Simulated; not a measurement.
## Run report: Sn₂₂CdO₄₈ (charge −1), single-point calculation (part 2 of 2)

Continued. System: Sn₂₂CdO₄₈ (defect cell, 71 atoms in the cell, total charge −1). Method: DFT, HSE06, PAW, plane waves; cutoff 420 eV, 1×1×1 k-mesh, Fermi–Dirac smearing of 0.01 eV.

## What the program printed, continued
```
SCF iter   9: F=—  HF=-168078.715576 eV  |F-HF|=—  |Δ(HF+E_count)|=  2.91e-11  Δρ=4.86e-8 (↑9.35e-9 ↓4.86e-8)  dr2=5.15e-11  dr2_m=4.05e-12  M=5.000 μB ∫|m|=5.749 μB  β_m=0.72  ethr=8.81e-12 (applied; sched 1.00e-12)  ⟨swp⟩=12.0  Hψ=1440  notcnv=0
SCF iter  10: F=—  HF=-168078.715576 eV  |F-HF|=—  |Δ(HF+E_count)|=  5.82e-11  Δρ=2.42e-8 (↑7.07e-9 ↓2.42e-8)  dr2=1.19e-11  dr2_m=1.13e-12  M=5.000 μB ∫|m|=5.749 μB  β_m=0.68  ethr=8.75e-12 (applied; sched 1.00e-12)  ⟨swp⟩=11.0  Hψ=1427  notcnv=0
SCF iter  11: F=—  HF=-168078.715576 eV  |F-HF|=—  |Δ(HF+E_count)|=  2.91e-11  Δρ=4.62e-8 (↑8.89e-9 ↓4.62e-8)  dr2=5.24e-11  dr2_m=3.62e-12  M=5.000 μB ∫|m|=5.749 μB  β_m=0.46  ethr=8.81e-12 (applied; sched 1.00e-12)  ⟨swp⟩=12.0  Hψ=1449  notcnv=0  recentre
SCF iter  12: F=—  HF=-168078.715576 eV  |F-HF|=—  |Δ(HF+E_count)|=    0.00e0  Δρ=1.44e-8 (↑8.65e-9 ↓1.44e-8)  dr2=2.31e-12  dr2_m=7.37e-13  M=5.000 μB ∫|m|=5.749 μB  β_m=0.53  ethr=9.07e-12 (applied; sched 1.00e-12)  ⟨swp⟩=17.5  Hψ=1474  notcnv=0
SCF iter  13: F=—  HF=-168078.715576 eV  |F-HF|=—  |Δ(HF+E_count)|=  2.91e-11  Δρ=1.76e-8 (↑6.88e-9 ↓1.76e-8)  dr2=5.22e-12  dr2_m=7.57e-13  M=5.000 μB ∫|m|=5.749 μB  β_m=0.53  ethr=8.45e-12 (applied; sched 1.00e-12)  ⟨swp⟩=18.0  Hψ=1479  notcnv=0
SCF iter  14: F=—  HF=-168078.715576 eV  |F-HF|=—  |Δ(HF+E_count)|=  2.91e-11  Δρ=2.70e-8 (↑4.76e-9 ↓2.70e-8)  dr2=1.41e-11  dr2_m=1.64e-12  M=5.000 μB ∫|m|=5.749 μB  β_m=0.55  ethr=8.53e-12 (applied; sched 1.00e-12)  ⟨swp⟩=18.5  Hψ=1481  notcnv=0  recentre
SCF iter  15: F=—  HF=-168078.715576 eV  |F-HF|=—  |Δ(HF+E_count)|=  2.91e-11  Δρ=1.82e-8 (↑4.55e-9 ↓1.82e-8)  dr2=5.36e-12  dr2_m=7.20e-13  M=5.000 μB ∫|m|=5.749 μB  β_m=0.55  ethr=8.81e-12 (applied; sched 1.00e-12)  ⟨swp⟩=12.0  Hψ=1432  notcnv=0
SCF iter  16: F=—  HF=-168078.715576 eV  |F-HF|=—  |Δ(HF+E_count)|=  5.82e-11  Δρ=1.48e-8 (↑6.53e-9 ↓1.48e-8)  dr2=4.91e-12  dr2_m=3.33e-13  M=5.000 μB ∫|m|=5.749 μB  β_m=0.46  ethr=9.07e-12 (applied; sched 1.00e-12)  ⟨swp⟩=17.5  Hψ=1474  notcnv=0
SCF iter  17: F=—  HF=-168078.715576 eV  |F-HF|=—  |Δ(HF+E_count)|=  2.91e-11  Δρ=1.23e-8 (↑4.55e-9 ↓1.23e-8)  dr2=3.19e-12  dr2_m=3.22e-13  M=5.000 μB ∫|m|=5.749 μB  β_m=0.36  ethr=9.07e-12 (applied; sched 1.00e-12)  ⟨swp⟩=18.5  Hψ=1476  notcnv=0
SCF iter  18: F=-168078.715576 eV  HF=-168078.715576 eV  |F-HF|=5.82e-11  |Δ(HF+E_count)|=  2.91e-11  Δρ=1.08e-8 (↑2.51e-9 ↓1.08e-8)  dr2=7.73e-13  dr2_m=2.79e-13  M=5.000 μB ∫|m|=5.749 μB  ethr=9.07e-12 (applied; sched 1.00e-12)  ⟨swp⟩=17.5  Hψ=1472  notcnv=0
SCF 11 converged in 18 iterations: F = -168078.715576 eV  dr2 = 7.73e-13
  Residual-converged pass: ⟨swp⟩=4.0  Hψ=1892  notcnv=0  max |occ|·‖R‖ = 7.9e-9 eV (tolerance 1.0e-8 eV)  dr2=6.92e-13  dr2_m=2.93e-13  dr2_onsite=5.81e-14  max |Δocc| = 1.2e-22
  greatest PAW one-centre occupation: 1.001 electrons in one spin orbital (limit 2), on the Cd atom at site 22 (counted from 0), in its partial waves of l = 1
hybrid outer 10: dexx = +1.953e-9 eV, tail = 1.36e-10 eV, Δε = 8.60e-6 eV (about 2.23e-5 eV left of the loop's levels), ΔF = 1.55e-5 eV/Å (tail 2.23e-4)
at 4 of the mixer's solves, all of them in the SCFs whose states led to this one, it left a direction of its history that read negative out of its fit and stepped the other way along it
NSCF: frozen V_eff on 1 k-points
this state was not tested for a lower state beside it, because the functional holds exact exchange (a hybrid, or Hartree-Fock), whose exchange loop this test does not read (fock_operator); the stability check (scf.self_checks: high) cannot read this state: a pseudopotential is PAW: the check reads norm-conserving sets alone
hybrid SCF converged: 10 outer / 257 inner (+89 warm-up), last move |dexx| = 1.95e-9 eV, tail = 1.36e-10 eV
Magnetization: 5.0000 μB (311.0000 up, 306.0000 down)
Absolute magnetization: 5.7485 μB (∫|ρ↑−ρ↓|, with the PAW one-centre terms)
Spin contamination: 0.0491 ħ² per cell (⟨S²⟩ above its minimum at these occupations)
Per-site moments (μB) at R_I (Å): [(-0.004460164670671058, 0.830394897600799), (-0.0031371417420470974, 0.830221342555123), (-0.00012329497310436806, 0.8481909769500433), (-0.00022688248920575381, 0.8483676590758388), (-0.00030968369099840107, 0.8488051889746414), (-0.0003723558675914198, 0.848164346315959), (-0.0002633417193248028, 0.8486425494943222), (-0.0003970239527994864, 0.8481234462710535)
Free energy (F): -168078.715576 eV
Harris-Foulkes:  -168078.715576 eV  (|F-HF|=5.82e-11)
Internal energy: -168078.715576 eV  (E = F + TS)
E sigma→0 (E₀):  -168078.715576 eV
Fermi energy:    8.340318 eV
--- Per-component energies (eV) ---
  E_band       = -3385.189621
  E_kinetic    = 13136.901970
  E_local      = -38465.252545  (includes V_loc(G=0)·N_el)
  E_nonlocal   = 1643.708758
  E_hartree    = 19451.243921
  E_xc         = -9531.782216
  E_vxc        = -5400.999284  (∫ρ·V_xc dr)
  E_exx        = -1836.230783  (= α·E_x^exact, valence–valence)
  E_paw        = -103761.059347  (= ΣΔE_a)
  E_vpaw       = -9529.692235  (= ΣTr[D̂ρ^β])
  E_aug_tail   = 0.117444  (compensation charges beyond the density's cutoff)
  E_ewald      = -48720.176305
  E_core_change = 3.813526  (= ΣΔE_core)
  E_smearing   = -0.000000  (= −TS)
  E_closure    = -0.000000  (closes the sum)
  E_deformation_potential = -16.942290  (in the stress; not in F)
  Σ components = -168078.715576   (vs F -168078.715576, Δ=0.00e0)
--- Forces (eV/Å), atoms counted from 1 ---
  atom   1  Sn    -0.15284340     0.20373430     1.72370539
  atom   2  Sn     0.04440518    -0.02416155    -1.33992254
  atom   3  Sn    -0.03261545    -0.01093240     0.05442651
  atom   4  Sn    -0.04132352    -0.05359033     0.00282080
  atom   5  Sn    -0.02422538    -0.01111202    -0.06200094
  atom   6  Sn    -0.02544995    -0.04742406     0.02860336
  atom   7  Sn    -0.00628332    -0.00450017     0.08149563
  atom   8  Sn    -0.01144657    -0.00220560    -0.09657854
  atom   9  Sn    -0.07242488     0.07419338     0.11627012
  atom  10  Sn     0.03372681    -0.05504706    -0.07592800
  atom  11  Sn     0.33227983     0.64057036     0.36610208
  atom  12  Sn     0.37065265     0.46924136    -0.48030708
  atom  13  Sn     0.15264768     0.37407453     0.12752009
  atom  14  Sn     1.21770378    -1.35121382    -0.01881675
  atom  15  Sn     0.05166750    -0.30780046     0.09741043
  atom  16  Sn     0.63955827    -0.93484556    -0.11377563
  atom  17  Sn    -0.80919254     1.08443341     0.07974402
  atom  18  Sn    -0.03253900     0.38255885     0.07580777
  atom  19  Sn    -0.68249736     1.05424298    -0.15895236
  atom  20  Sn    -0.32056983    -0.59563635     0.29252944
  atom  21  Sn    -0.36458008    -0.47983932    -0.44460372
  atom  22  Sn    -0.09781273    -0.36340304     0.20774469
  atom  23  Cd    -0.00118109     0.00039667    -0.00765709
  atom  24  O      0.20628872     0.13843393    -0.00782755
  atom  25  O     -0.59435249    -0.73994436    -0.34584406
  atom  26  O     -0.25141520    -0.32166613     0.25675216
  atom  27  O      0.01800547     0.37545015     0.04185431
  atom  28  O     -0.00024515     0.32922824    -0.15835600
  atom  29  O      0.03301084     0.17879186     0.09102517
  atom  30  O      0.29636336    -0.00958021    -0.02141141
  atom  31  O      0.29602436    -0.09584929    -0.19953225
  atom  32  O      0.26819566    -0.10942450     0.25184809
  atom  33  O      0.11127776     0.17257607    -0.09328266
  atom  34  O      0.77132032     0.79784772     0.05468386
  atom  35  O      0.08760218     0.12408597     0.05156235
  atom  36  O     -0.09693095    -0.18811409    -0.10710797
  atom  37  O     -0.77308289    -0.81173507     0.06932767
  atom  38  O     -0.11406532    -0.12248183     0.06055433
  atom  39  O     -0.29575111     0.04180703    -0.00894730
  atom  40  O     -0.34578589     0.10705904    -0.19859174
  atom  41  O     -0.25180504     0.10023445     0.19338318
  atom  42  O     -0.04214011    -0.35555369    -0.01171485
  atom  43  O     -0.01825421    -0.26281819    -0.12766170
  atom  44  O     -0.03727596    -0.14287043     0.09443759
  atom  45  O     -0.21468713    -0.10647613    -0.10626630
  atom  46  O      0.61157357     0.70546348    -0.35591504
  atom  47  O      0.26739558     0.36451216     0.22960279
  atom  48  O     -0.16035075     0.05314677    -0.02982340
  atom  49  O     -0.07996038     0.01146589     0.03762485
  atom  50  O     -0.05160535     0.00224158    -0.00679145
  atom  51  O     -0.14882707     0.25473762    -0.39170696
  atom  52  O     -0.03657534     0.05200167     0.00710543
  atom  53  O     -0.10680524     0.16960428     0.24615182
  atom  54  O      0.02124080    -0.02853824    -0.11674572
  atom  55  O      0.02558853    -0.04919949     0.17431781
  atom  56  O     -0.01552626    -0.01784372     0.01904088
  atom  57  O     -0.01164022     0.16020956    -0.06658941
  atom  58  O     -0.04923412     0.11333593     0.05299549
  atom  59  O      0.01278362     0.08733289     0.01160364
  atom  60  O      0.00912767    -0.19642972    -0.09051003
  atom  61  O      0.06707974    -0.13571928     0.04609761
  atom  62  O     -0.01054091    -0.06068621     0.02064910
  atom  63  O     -0.09658772     0.05284956    -0.19660811
  atom  64  O      0.03685295     0.04788966     0.09308758
  atom  65  O     -0.00032963     0.00426661    -0.01722445
  atom  66  O      0.14169977    -0.28787793    -0.28467667
  atom  67  O      0.03499401    -0.09764490     0.02840321
  atom  68  O      0.01030055    -0.30012403     0.34181054
  atom  69  O      0.16311800    -0.04766490     0.00279321
  atom  70  O      0.08583007     0.02508964     0.03476846
  atom  71  O      0.06044282    -0.02315964    -0.02397213
  max |Σ_I F_I| component: 1.16e-5 eV/Å
--- Charged-cell corrections in eV (Makov–Payne, q = -1.000 e, ε = 12.000) ---
  F (periodic)     = -168078.715576  (uncorrected; the corrections below are reported, never added to it)
  E_corr1          = +0.177863  (monopole, q²α_M/2εL)
  F Makov-Payne    = -168078.537714  (F + E_corr1; no measured alignment; for a localised charge, not one spread in a band: unchecked)
--- Band table (eV) ---
  k-point 0 ↑: bands = ["-97.0497", "-56.9229", "-56.8733", "-56.5926", "-15.2655", "-15.1616", "-15.0892", "-15.0512", "-15.0341", "-15.0265", ... 171 levels left out ..., "1.1509", "1.2361", "1.3129", "1.5112", "1.5528", "1.7123", "1.9405", "2.0198", "2.1980", "2.3683", "2.4230", "2.4662", "2.5291", "2.5774", "2.6362", "2.6666", "2.6999", "2.7423", "2.7997", "2.8684", "2.9314", "3.0664", "3.1144", "3.1999", "3.2310", "3.2619", "3.3010", "3.3122", "3.3771",
      "3.4153", "3.5006", "3.5492", "3.5792", "3.6322", "3.6978", "3.7726", "3.8194", "3.9034", "3.9512", "3.9855", "4.0182", "4.0711", "4.1099", "4.1325", "4.1528", "4.2140", "4.2756", "4.3133", "4.3544", "4.3997", "4.4536", "4.5206", "4.5670", "4.6095", "4.6496", "4.7210", "4.7606", "4.7857", "4.8200", "4.8650", "4.9195", "5.0009", "5.0573", "5.1261", "5.1718", "5.1998", "5.3165", "5.3657", "5.3824",
      "5.4324", "5.4808", "5.5102", "5.5516", "5.5851", "5.6593", "5.7089", "5.7268", "5.7617", "5.7791", "5.8175", "5.8332", "5.8565", "5.8869", "5.9049", "5.9649", "5.9722", "6.0381", "6.0496", "6.0670", "6.0866", "6.1045", "6.1302", "6.1639", "6.1820", "6.2150", "6.2381", "6.2605", "6.2778", "6.2886", "6.3162", "6.3252", "6.3371", "6.3620", "6.3865", "6.4174", "6.4352", "6.4415", "6.4603", "6.4751",
      "6.5009", "6.5298", "6.5438", "6.5808", "6.5993", "6.6204", "6.6309", "6.6613", "6.6860", "6.7335", "6.7791", "6.7929", "6.8415", "6.8769", "6.9014", "6.9353", "6.9779", "7.0876", "7.1275", "7.2643", "7.4749", "11.4369", "12.8070", "13.0671", "13.3381", "13.6549", "13.9587", "14.1805", "14.2898", "14.4440", "14.4650", "14.5036", "14.6275", "14.7833", "14.8866", "15.0225", "15.2700", "15.2853", "15.4404", "15.5587",
      "15.6887", "15.8491", "16.0334", "16.1464", "16.2439", "16.3824", "16.4396", "16.6180", "16.7561", "17.1737", "17.2595", "17.3923", "17.4132", "17.6704", "17.7400", "17.8682", "17.9152", "17.9324", "17.9837", "18.0892", "18.1049", "18.2193", "18.2515", "18.3605", "18.4675", "18.4816", "18.6106", "18.6335", "18.8479", "18.9424", "19.1861", "19.3616", "19.4706", "19.6408", "19.7966", "19.8389", "19.8569", "19.9190", "19.9966", "20.0167",
      "20.0797", "20.2204", "20.2353", "20.2770", "20.4166", "20.4725", "20.4778", "20.5841", "20.6123", "20.7787", "20.8337"]
  k-point 0 ↓: bands = ["-96.7767", "-56.5444", "-56.5301", "-56.4265", "-15.0723", "-15.0482", "-15.0467", "-15.0231", "-14.9987", "-14.9649", ... 171 levels left out ..., "1.2365", "1.3207", "1.3983", "1.6044", "1.6235", "1.8706", "1.9709", "2.1976", "2.3899", "2.5021", "2.5662", "2.6277", "2.6629", "2.6991", "2.7264", "2.7408", "2.7771", "2.8209", "3.0482", "3.0896", "3.1246", "3.2347", "3.2511", "3.3195", "3.3960", "3.4503", "3.4631", "3.5672", "3.5920",
      "3.6216", "3.7453", "3.7893", "3.8071", "3.9503", "4.0057", "4.0342", "4.0798", "4.1107", "4.1214", "4.1707", "4.2405", "4.2721", "4.3098", "4.3647", "4.3966", "4.4358", "4.4868", "4.5413", "4.5928", "4.6946", "4.7660", "4.7922", "4.8326", "4.8863", "4.9301", "5.0343", "5.0450", "5.0870", "5.1358", "5.2526", "5.2770", "5.3564", "5.3995", "5.4596", "5.4690", "5.5708", "5.6098", "5.6432", "5.6626",
      "5.7152", "5.7582", "5.7759", "5.8023", "5.8549", "5.9175", "5.9353", "5.9614", "5.9798", "5.9975", "6.0771", "6.0877", "6.1133", "6.1361", "6.1657", "6.1861", "6.2137", "6.2379", "6.2574", "6.2832", "6.3055", "6.3180", "6.3277", "6.3454", "6.3570", "6.3709", "6.4163", "6.4434", "6.4700", "6.4797", "6.4978", "6.5233", "6.5322", "6.5496", "6.5703", "6.5965", "6.6338", "6.6601", "6.6996", "6.7241",
      "6.7492", "6.7898", "6.8096", "6.8392", "6.8790", "6.9160", "6.9537", "7.0499", "7.0579", "7.0845", "7.1607", "7.2408", "7.3086", "7.7966", "7.8817", "8.1058", "8.5749", "8.7097", "8.7284", "8.7697", "9.0010", "11.5413", "12.8943", "13.1775", "13.4144", "13.7423", "14.0145", "14.2735", "14.3615", "14.5036", "14.5311", "14.5569", "14.6999", "14.8281", "14.9556", "15.0501", "15.3439", "15.3581", "15.4850", "15.6382",
      "15.7373", "15.9066", "16.0794", "16.1893", "16.2827", "16.4485", "16.4736", "16.6844", "16.8671", "17.2833", "17.4096", "17.4269", "17.4535", "17.7102", "17.8039", "17.9411", "17.9715", "17.9881", "18.0645", "18.1500", "18.1948", "18.2778", "18.2923", "18.3959", "18.4905", "18.5555", "18.6654", "18.7293", "18.9274", "19.0250", "19.2353", "19.4044", "19.5200", "19.6915", "19.8520", "19.8777", "19.9002", "19.9909", "20.0700", "20.0969",
      "20.1447", "20.2579", "20.2859", "20.3198", "20.4626", "20.5087", "20.5151", "20.6423", "20.6576", "20.8273", "20.8879"]
--- Löwdin populations: 71 sites ---
  site symbol       q [e]    m [muB]
     0     Sn     12.1644    -0.0447
     1     Sn     12.1559    -0.0336
     2     Sn     12.1659    -0.0026
     3     Sn     12.1674    -0.0013
     4     Sn     12.1696    -0.0019
     5     Sn     12.1652    -0.0038
     6     Sn     12.1671    -0.0037
     7     Sn     12.1695    -0.0041
     8     Sn     12.1742    -0.0117
     9     Sn     12.1754    -0.0109
    10     Sn     12.1846    -0.0184
    11     Sn     12.1730    -0.0075
    12     Sn     12.1807    -0.0158
    13     Sn     12.1628    -0.0241
    14     Sn     12.1712    -0.0085
    15     Sn     12.1608    -0.0187
    16     Sn     12.1627    -0.0238
    17     Sn     12.1713    -0.0080
    18     Sn     12.1609    -0.0189
    19     Sn     12.1845    -0.0180
    20     Sn     12.1731    -0.0076
    21     Sn     12.1808    -0.0148
    22     Cd     18.2920     0.1352
    23      O      6.6876     0.4238
    24      O      6.8478     0.0517
    25      O      6.8530     0.0219
    26      O      6.8499     0.0127
    27      O      6.8563     0.0011
    28      O      6.8558     0.0135
    29      O      6.8465     0.0181
    30      O      6.8497     0.0246
    31      O      6.8474     0.0380
    32      O      6.8560     0.0186
    33      O      6.9224     0.0758
    34      O      6.8590     0.0009
    35      O      6.8587     0.0124
    36      O      6.9245     0.0700
    37      O      6.8579     0.0039
    38      O      6.8468     0.0185
    39      O      6.8476     0.0334
    40      O      6.8472     0.0400
    41      O      6.8493     0.0165
    42      O      6.8570     0.0023
    43      O      6.8570     0.0117
    44      O      6.7110     0.3874
    45      O      6.8487     0.0473
    46      O      6.8540     0.0172
    47      O      6.8580     0.0007
    48      O      6.8561     0.0013
    49      O      6.8582     0.0024
    50      O      6.4976     0.7834
    51      O      6.8640    -0.0001
    52      O      6.5703     0.6578
    53      O      6.8537     0.2439
    54      O      6.8635     0.2222
    55      O      6.8567     0.0148
    56      O      6.8517     0.0163
    57      O      6.8558     0.0027
    58      O      6.8552     0.0108
    59      O      6.8532     0.0139
    60      O      6.8559     0.0013
    61      O      6.8534     0.0152
    62      O      6.8685     0.2122
    63      O      6.8527     0.2461
    64      O      6.8565     0.0148
    65      O      6.5485     0.6946
    66      O      6.8641    -0.0010
    67      O      6.5434     0.7054
    68      O      6.8580     0.0020
    69      O      6.8564     0.0012
    70      O      6.8584     0.0008
  spilling = 0.005455 (of n_electrons = 617.000000)
```

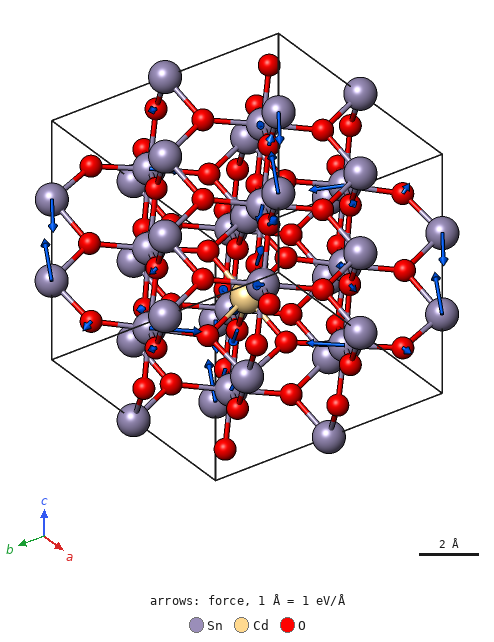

Fig. 1: Forces on the atoms as blue arrows (ball-and-stick view of the cell of the calculation, seen at an oblique angle); the smallest are left out. The largest act on Sn14 (1.82 eV/Å); Sn1 (1.74 eV/Å); Sn17 (1.36 eV/Å); Sn2 (1.34 eV/Å), among others. Atoms are counted from 1 in the order of the input and aren't labelled in the picture. 

## Key numbers

```tsv
quantity	value
outcome	converged
electrons treated	617
free energy	−168078.7156 eV
Fermi energy	8.340 eV
net moment of the cell	5.00 μB
largest force (length of the vector)	1.819 eV/Å
hardware	1 × NVIDIA H100 80GB HBM3, 4 threads of AMD EPYC, 65 GiB of memory available, shared host
wall time	3.5 min (CPU time 5.6 min)
peak memory	3.2 GiB
```

## Notes

The program warns: no lower state was ruled out. The cell is charged and computed with a neutralising background, so its energy and pressure depend on the cell and aren't those of a real crystal. The k-point mesh may be coarse for a cell of this size, so the results may not be converged.
